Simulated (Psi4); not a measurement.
**C4H6 (1,3-butadiene): OMP2/6-31G(d) (density fitting for correlation, spherical functions)**

Aim: the vertical ionisation energy of C4H6 (1,3-butadiene) at OMP2/6-31G* (density fitting for correlation, spherical functions), from 2 runs. 

Program for the calculation: Psi4 1.11.

### Step 1. The system as given

The species is C4H6 (10 atoms), meant as a singlet with charge 0. SMILES: `C=CC=C`. The shape is that of a PBE0-D4/def2-TZVP optimisation. This is one conformer, not always the lowest.

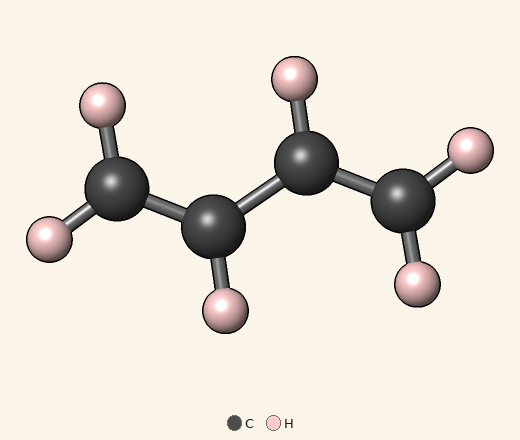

The structure, seen from a chosen angle (carbon dark grey, hydrogen pink).

### Step 2. A single-point energy at OMP2/6-31G(d) (density fitting for correlation, spherical functions)

input.json reads:

```json
{
 "schema_name": "qcschema_input",
 "schema_version": 1,
 "molecule": {
  "schema_name": "qcschema_molecule",
  "schema_version": 2,
  "symbols": ["C", "C", "C", "C", "H", "H", "H", "H", "H", "H"],
  "geometry": [-2.34080375, 1.54428419, -2.02465257, -1.04388471, 0.85680182, 0.02022007, 1.07544314, -0.87588806, -0.01927521, 2.3721732, -1.56374837, 2.02578641, -1.86081331, 0.81844038, -3.88187541, -3.91551253, 2.84668343, -1.911269, -1.56998446, 1.61609378, 1.85722284, 1.60173186, -1.63499104, -1.85627797, 1.89161585, -0.83828251, 3.88319821, 3.94688198, -2.86595864, 1.91240284],
  "molecular_charge": 0,
  "molecular_multiplicity": 1,
  "fix_symmetry": "c1"
 },
 "driver": "energy",
 "model": {
  "method": "omp2",
  "basis": "6-31G*"
 },
 "keywords": {
  "puream": true,
  "e_convergence": 1e-09,
  "d_convergence": 1e-08,
  "scf_type": "pk",
  "num_frozen_docc": 4
 }
}
```

Started as:

```console
psi4 --qcschema input.json -n 1 --memory 1600MB
```

stdout:

```text
Psi4 1.11 release

   => Loading Basis Set <=

    Name: 6-31G*
    Role: ORBITAL
    Keyword: BASIS

         ---------------------------------------------------------
                                   SCF
                              RHF Reference
                        1 Threads,   1525 MiB Core
         ---------------------------------------------------------

  ==> Geometry <==

    Molecular point group: c1
    Full point group: C1

    Geometry (in Bohr), charge = 0, multiplicity = 1:

       Center              X                  Y                   Z               Mass
    ------------   -----------------  -----------------  -----------------  -----------------
         C           -2.356526910497     1.553925318764    -2.025177530739    12.000000000000
         C           -1.059607870497     0.866442948764     0.019695109261    12.000000000000
         C            1.059719979503    -0.866246931236    -0.019800170739    12.000000000000
         C            2.356450039503    -1.554107241236     2.025261449261    12.000000000000
         H           -1.876536470497     0.828081508764    -3.882400370739     1.007825032230
         H           -3.931235690497     2.856324558764    -1.911793960739     1.007825032230
         H           -1.585707620497     1.625734908764     1.856697879261     1.007825032230
         H            1.586008699503    -1.625349911236    -1.856802930739     1.007825032230
         H            1.875892689503    -0.828641381236     3.882673249261     1.007825032230
         H            3.931158819503    -2.856317511236     1.911877879261     1.007825032230

  Running in c1 symmetry.

  Rotational constants: A =      1.41649  B =      0.14926  C =      0.13503 [cm^-1]
  Rotational constants: A =  42465.25580  B =   4474.81357  C =   4048.22802 [MHz]
  Nuclear repulsion =  104.141005071565644

  Charge       = 0
  Multiplicity = 1
  Electrons    = 30
  Nalpha       = 15
  Nbeta        = 15

  ==> Algorithm <==

  SCF Algorithm Type is PK.
  DIIS enabled.
  MOM disabled.
  Fractional occupation disabled.
  Guess Type is SAD.
  Energy threshold   = 1.00e-09
  Density threshold  = 1.00e-08
  Integral threshold = 1.00e-12

  ==> Primary Basis <==

  Basis Set: 6-31G*
    Blend: 6-31G*
    Number of shells: 36
    Number of basis functions: 68
    Number of Cartesian functions: 72
    Spherical Harmonics?: true
    Max angular momentum: 2

  ==> Integral Setup <==

  Using in-core PK algorithm.
   Calculation information:
      Number of atoms:                  10
      Number of AO shells:              36
      Number of primitives:             84
      Number of atomic orbitals:        72
      Number of basis functions:        68

      Integral cutoff                 1.00e-12
      Number of threads:                 1

  Performing in-core PK
  Using 5506062 doubles for integral storage.
  We computed 210111 shell quartets total.
  Whereas there are 222111 unique shell quartets.

  ==> DiskJK: Disk-Based J/K Matrices <==

    J tasked:                  Yes
    K tasked:                  Yes
    wK tasked:                  No
    Memory [MiB]:             1144
    Schwarz Cutoff:          1E-12

  Minimum eigenvalue in the overlap matrix is 3.5888059770E-03.
  Reciprocal condition number of the overlap matrix is 7.4098344841E-04.
    Using symmetric orthogonalization.

  ==> Pre-Iterations <==

  SCF Guess: Superposition of Atomic Densities via on-the-fly atomic UHF (no occupation information).

   -------------------------
    Irrep   Nso     Nmo
   -------------------------
     A         68      68
   -------------------------
    Total      68      68
   -------------------------

  ==> Iterations <==

                        Total Energy        Delta E     RMS |[F,P]|

   @RHF iter SAD:  -153.97183283871652   -1.53972e+02   0.00000e+00
   @RHF iter   1:  -154.84145534040317   -8.69623e-01   4.82333e-03 ADIIS/DIIS
   @RHF iter   2:  -154.91013774874170   -6.86824e-02   1.67664e-03 ADIIS/DIIS
   @RHF iter   3:  -154.91754361208601   -7.40586e-03   4.07407e-04 ADIIS/DIIS
   @RHF iter   4:  -154.91819639939945   -6.52787e-04   1.45101e-04 ADIIS/DIIS
   @RHF iter   5:  -154.91825007196681   -5.36726e-05   2.04735e-05 DIIS
   @RHF iter   6:  -154.91825274409601   -2.67213e-06   3.58218e-06 DIIS
   @RHF iter   7:  -154.91825283631636   -9.22203e-08   9.78300e-07 DIIS
   @RHF iter   8:  -154.91825284297568   -6.65932e-09   2.37391e-07 DIIS
   @RHF iter   9:  -154.91825284330812   -3.32449e-10   6.08511e-08 DIIS
   @RHF iter  10:  -154.91825284333274   -2.46132e-11   1.11289e-08 DIIS
   @RHF iter  11:  -154.91825284333339   -6.53699e-13   1.38948e-09 DIIS
  Energy and wave function converged.

  ==> Post-Iterations <==

    Orbital Energies [Eh]
    ---------------------

    Doubly Occupied:

       1A    -11.233220     2A    -11.232405     3A    -11.223907
       4A    -11.223891     5A     -1.089402     6A     -0.996590
       7A     -0.822462     8A     -0.749812     9A     -0.640491
      10A     -0.630979    11A     -0.553117    12A     -0.539624
      13A     -0.489726    14A     -0.440739    15A     -0.317804

    Virtual:

      16A      0.129255    17A      0.260365    18A      0.261326
      19A      0.269489    20A      0.276176    21A      0.331118
      22A      0.350479    23A      0.360871    24A      0.492099
      25A      0.496935    26A      0.581757    27A      0.680151
      28A      0.707908    29A      0.754840    30A      0.812038
      31A      0.817019    32A      0.854181    33A      0.908931
      34A      0.917144    35A      0.920942    36A      0.957369
      37A      1.117185    38A      1.123834    39A      1.132239
      40A      1.173097    41A      1.210653    42A      1.223589
      43A      1.225025    44A      1.317331    45A      1.360344
      46A      1.377806    47A      1.588188    48A      1.607566
      49A      1.612165    50A      1.705108    51A      1.822046
      52A      1.944099    53A      2.066455    54A      2.131628
      55A      2.197999    56A      2.269561    57A      2.386297
      58A      2.421028    59A      2.450642    60A      2.501826
      61A      2.663997    62A      2.749179    63A      2.752946
      64A      2.823603    65A      2.962892    66A      3.099364
      67A      3.303112    68A      3.379840

    Final Occupation by Irrep:
              A
    DOCC [    15 ]
    NA   [    15 ]
    NB   [    15 ]

  @RHF Final Energy:  -154.91825284333339

   => Energetics <=

    Nuclear Repulsion Energy =            104.1410050715656439
    One-Electron Energy =                -413.7501775322367621
    Two-Electron Energy =                 154.6909196173377268
    Total Energy =                       -154.9182528433333914

Computation Completed

Properties will be evaluated at   0.000000,   0.000000,   0.000000 [a0]

Properties computed using the SCF density matrix

 Multipole Moments:

 ------------------------------------------------------------------------------------
     Multipole            Electronic (a.u.)      Nuclear  (a.u.)        Total (a.u.)
 ------------------------------------------------------------------------------------

 L = 1.  Multiply by 2.5417464519 to convert [e a0] to [Debye]
 Dipole X            :          0.0001875           -0.0002081           -0.0000207
 Dipole Y            :          0.0000516           -0.0000833           -0.0000317
 Dipole Z            :         -0.0001553            0.0001249           -0.0000304
 Magnitude           :                                                    0.0000485

 ------------------------------------------------------------------------------------

	total time  =          1 seconds =       0.02 minutes
  Constructing Basis Sets for DFOCC...

   => Loading Basis Set <=

    Name: (6-31G* AUX)
    Role: JKFIT
    Keyword: DF_BASIS_SCF

   => Loading Basis Set <=

    Name: (6-31G* AUX)
    Role: RIFIT
    Keyword: DF_BASIS_CC

  Module DFOCC Options:
  ----------------------------------------------------------------------------
  ACTIVE                        => (empty)
  BASIS_RELATIVISTIC            => (empty)
  BENCH                         => (empty)
  CC_DIIS_MAX_VECS              => (empty)
  CC_DIIS_MIN_VECS              => (empty)
  CC_LAMBDA                     => (empty)
  CC_MAXITER                    => (empty)
  CC_TYPE                       => (empty)
  CHOLESKY                      => FALSE           !
  CHOLESKY_TOLERANCE            => (empty)
  CI_TYPE                       => (empty)
  COMPUT_S2                     => (empty)
  CUBEPROP_BASIS_FUNCTIONS      => (empty)
  CUBEPROP_FILEPATH             => (empty)
  CUBEPROP_ISOCONTOUR_THRESHOLD => (empty)
  CUBEPROP_ORBITALS             => (empty)
  CUBEPROP_TASKS                => (empty)
  CUBIC_BASIS_TOLERANCE         => (empty)
  CUBIC_BLOCK_MAX_POINTS        => (empty)
  CUBIC_GRID_OVERAGE            => (empty)
  CUBIC_GRID_SPACING            => (empty)
  CUTOFF                        => (empty)
  DDX                           => (empty)
  DEBUG                         => (empty)
  DERTYPE                       => (empty)
  DF_BASIS_CC                   => (empty)
  DIE_IF_NOT_CONVERGED          => (empty)
  DKH_ORDER                     => (empty)
  DOCC                          => (empty)
  DO_DIIS                       => (empty)
  DO_LEVEL_SHIFT                => (empty)
  DO_SCS                        => FALSE           !
  DO_SOS                        => FALSE           !
  E3_SCALE                      => (empty)
  EKT_IP                        => (empty)
  EXTERNAL_POTENTIAL_SYMMETRY   => (empty)
  E_CONVERGENCE                 => 1e-09           !
  FREEZE_CORE                   => (empty)
  FREEZE_CORE_POLICY            => (empty)
  FROZEN_DOCC                   => (empty)
  FROZEN_UOCC                   => (empty)
  HESS_TYPE                     => (empty)
  INTEGRAL_CUTOFF               => (empty)
  INTEGRAL_PACKAGE              => (empty)
  LEVEL_SHIFT                   => (empty)
  LINEQ_SOLVER                  => (empty)
  LITERAL_CFOUR                 => (empty)
  LS_THC_BASIS_TOLERANCE        => (empty)
  LS_THC_DF                     => (empty)
  LS_THC_PRUNING_SCHEME         => (empty)
  LS_THC_RADIAL_POINTS          => (empty)
  LS_THC_SPHERICAL_POINTS       => (empty)
  LS_THC_S_EPSILON              => (empty)
  LS_THC_WEIGHTS_TOLERANCE      => (empty)
  MAT_NUM_COLUMN_PRINT          => (empty)
  MAX_MOGRAD_CONVERGENCE        => (empty)
  MAX_RADIAL_MOMENT             => (empty)
  MBIS_D_CONVERGENCE            => (empty)
  MBIS_MAXITER                  => (empty)
  MBIS_PRUNING_SCHEME           => (empty)
  MBIS_RADIAL_POINTS            => (empty)
  MBIS_SPHERICAL_POINTS         => (empty)
  MOLDEN_WITH_VIRTUAL           => (empty)
  MOLDEN_WRITE                  => (empty)
  MO_DIIS_NUM_VECS              => (empty)
  MO_MAXITER                    => (empty)
  MO_STEP_MAX                   => (empty)
  MP2_AMP_TYPE                  => (empty)
  MP2_OS_SCALE                  => (empty)
  MP2_SOS_SCALE                 => (empty)
  MP2_SOS_SCALE2                => (empty)
  MP2_SS_SCALE                  => (empty)
  MP2_TYPE                      => (empty)
  MP_TYPE                       => (empty)
  NAT_ORBS                      => FALSE           !
  NUM_FROZEN_DOCC               => 4               !
  NUM_FROZEN_UOCC               => (empty)
  NUM_GPUS                      => (empty)
  OCC_ORBS_PRINT                => (empty)
  OEPROP                        => (empty)
  OO_SCALE                      => (empty)
  OPT_METHOD                    => (empty)
  ORBITAL_OPTIMIZER_PACKAGE     => (empty)
  ORB_OPT                       => TRUE            !
  ORB_RESP_SOLVER               => (empty)
  ORTH_TYPE                     => (empty)
  PARENT_SYMMETRY               => (empty)
  PCG_BETA_TYPE                 => (empty)
  PCG_CONVERGENCE               => (empty)
  PCG_MAXITER                   => (empty)
  PCM                           => (empty)
  PE                            => (empty)
  PPL_TYPE                      => (empty)
  PRINT                         => (empty)
  PRINT_NOONS                   => (empty)
  PROPERTIES                    => (empty)
  PROPERTIES_ORIGIN             => (empty)
  PUREAM                        => TRUE            !
  QCHF                          => (empty)
  QC_MODULE                     => (empty)
  RAS1                          => (empty)
  RAS2                          => (empty)
  RAS3                          => (empty)
  RAS4                          => (empty)
  READ_SCF_3INDEX               => (empty)
  REGULARIZATION                => (empty)
  REG_PARAM                     => (empty)
  RELATIVISTIC                  => (empty)
  REMP_A                        => (empty)
  RESTRICTED_DOCC               => (empty)
  RESTRICTED_UOCC               => (empty)
  RMS_MOGRAD_CONVERGENCE        => (empty)
  R_CONVERGENCE                 => (empty)
  SCF_TYPE                      => PK              !
  SCREENING                     => (empty)
  SCS_TYPE                      => (empty)
  SOCC                          => (empty)
  SOS_TYPE                      => (empty)
  TRIPLES_IABC_TYPE             => (empty)
  WFN                           => (empty)
  WFN_TYPE                      => DF-OMP2         !
  WRITER_FILE_LABEL             => (empty)
  ZORA_BASIS_TOLERANCE          => (empty)
  ZORA_NR_DEBUG                 => (empty)
  ZORA_PRUNING_SCHEME           => (empty)
  ZORA_RADIAL_POINTS            => (empty)
  ZORA_SPHERICAL_POINTS         => (empty)

	Warning: cc_lambda option is changed to TRUE
	For this residual convergence, default PCG convergence is:     1.00e-07
	For this energy convergence, default RMS orbital gradient is:     3.16e-07
	For this energy convergence, default MAX orbital gradient is:     2.00e-06

 ==============================================================================
 ==============================================================================
 ==============================================================================

                      DF-OMP2 (DF-OO-MP2)

 ==============================================================================
 ==============================================================================
 ==============================================================================

	MO Hessian type is changed to 'HF'
	MO spaces...

	 FC   OCC   VIR   FV
	----------------------
	  4   11    53    0
	Number of basis functions in the DF-HF basis: 418
	Number of basis functions in the DF-CC basis: 308

	Minimum required memory for amplitudes:      7.78 MB

	Computing DF-MP2 energy using SCF MOs (Canonical DF-MP2)...
	=======================================================================
	Nuclear Repulsion Energy (a.u.)    :   104.14100507156564
	DF-HF Energy (a.u.)                :  -154.91825284333339
	REF Energy (a.u.)                  :  -154.91825284333339
	DF-MP2 Correlation Energy (a.u.)   :    -0.49792050792825
	DF-MP2 Total Energy (a.u.)         :  -155.41617335126165
	=======================================================================

	Number of independent-pairs: 839

 ==============================================================================
 ================ Performing DF-OMP2 iterations... ============================
 ==============================================================================
	            Minimizing DF-MP2-L Functional
	            ------------------------------
 Iter       E_total           DE           RMS MO Grad      MAX MO Grad      RMS T2
 ----    ---------------    ----------     -----------      -----------     ----------
	successfully fired up coupled DIIS...
   1     -155.4223513506     -6.18e-03       3.38e-04         3.73e-03        2.23e-05
   2     -155.4224258122     -7.45e-05       1.82e-04         2.16e-03        3.45e-06
   3     -155.4224534863     -2.77e-05       1.50e-04         1.81e-03        4.91e-07
   4     -155.4224892933     -3.58e-05       1.05e-04         1.28e-03        5.18e-07
   5     -155.4225224547     -3.32e-05       3.83e-05         5.15e-04        2.09e-07
   6     -155.4225245842     -2.13e-06       3.06e-05         3.76e-04        5.77e-08
   7     -155.4225270771     -2.49e-06       1.51e-05         2.45e-04        7.87e-08
   8     -155.4225276134     -5.36e-07       9.96e-06         1.69e-04        1.69e-08
   9     -155.4225278375     -2.24e-07       5.27e-06         1.05e-04        2.18e-08
  10     -155.4225278998     -6.22e-08       3.21e-06         6.17e-05        6.28e-09
  11     -155.4225279196     -1.98e-08       2.08e-06         4.15e-05        5.07e-09
  12     -155.4225279313     -1.17e-08       1.11e-06         1.87e-05        2.12e-09
  13     -155.4225279340     -2.69e-09       7.03e-07         1.15e-05        3.58e-09
  14     -155.4225279355     -1.53e-09       3.13e-07         3.88e-06        9.61e-10
  15     -155.4225279357     -1.61e-10       2.19e-07         2.73e-06        3.26e-10
  16     -155.4225279358     -1.28e-10       5.69e-08         8.54e-07        5.08e-10
  17     -155.4225279358     -5.31e-12       3.65e-08         6.74e-07        5.57e-11
  18     -155.4225279358     -2.16e-12       2.35e-08         5.30e-07        1.26e-10
  19     -155.4225279358     -7.96e-13       1.75e-08         3.96e-07        7.33e-11

 ==============================================================================
 ======================== DF-OMP2 ITERATIONS ARE CONVERGED ====================
 ==============================================================================

	Computing MP2 energy using optimized MOs...
	=======================================================================
	Nuclear Repulsion Energy (a.u.)    :   104.14100507156564
	DF-HF Energy (a.u.)                :  -154.91825284333339
	REF Energy (a.u.)                  :  -154.91132099203088
	DF-MP2 Correlation Energy (a.u.)   :    -0.50427509246418
	DF-MP2 Total Energy (a.u.)         :  -155.42252793579758
	=======================================================================

	=======================================================================
	================ DF-OMP2 FINAL RESULTS ================================
	=======================================================================
	Nuclear Repulsion Energy (a.u.)    :   104.14100507156564
	DF-HF Energy (a.u.)                :  -154.91825284333339
	REF Energy (a.u.)                  :  -154.91132099203088
	DF-OMP2 Correlation Energy (a.u.)  :    -0.50427509246143
	Edfomp2 - Eref (a.u.)              :    -0.51120694376394
	DF-OMP2 Total Energy (a.u.)        :  -155.42252793579482
	=======================================================================

	total time  =          5 seconds =       0.08 minutes

    Psi4 run time: 0:00:06.29
```

The result, in JSON:

```text
{
 "driver": "energy",
 "model": {
  "method": "omp2",
  "basis": "6-31G*"
 },
 "success": true,
 "return_result": -155.42252793579482,
 "properties": {
  "calcinfo_nbasis": 68,
  "calcinfo_nmo": 68,
  "calcinfo_nalpha": 15,
  "calcinfo_nbeta": 15,
  "calcinfo_natom": 10,
  "nuclear_repulsion_energy": 104.14100507156564,
  "return_energy": -155.42252793579482,
  "scf_one_electron_energy": -413.75017753223676,
  "scf_two_electron_energy": 154.69091961733773,
  "scf_dipole_moment": [-2.0658073505042118e-05, -3.165538949922997e-05, -3.0365513895069807e-05],
  "scf_total_energy": -154.9182528433334,
  "scf_iterations": 11,
  "mp2_singles_energy": 0.0,
  "mp2_doubles_energy": -0.49792050792825093,
  "mp2_correlation_energy": -0.4979205079282565,
  "mp2_total_energy": -155.41617335126165
 }
}
```

Wall time 7.2 s (1 thread of Intel Xeon Platinum 8488C (Sapphire Rapids), shared host); peak memory 0.26 GiB.

(Part 1 of 2 ends here.)
